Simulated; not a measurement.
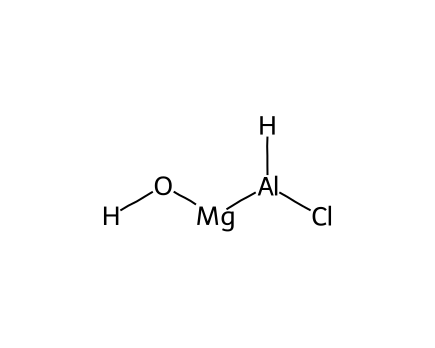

The picture comes from a calculation with the program.

Skeletal drawing of a molecule.

### Transcribe the drawing into SMILES.

[OH][Mg][AlH][Cl]

### What is the molecular formula?

AlClH2MgO.

### An optimisation with PBE0-D4/def2-TZVP gave a structure of which point group?

Cs. Other conformers may differ.

The PBE0-D4/def2-TZVP relaxation behind this (6 atoms in its input) took 28 s of wall time on 2 threads of Arm Neoverse V2. The host was shared, and the program was a development build.
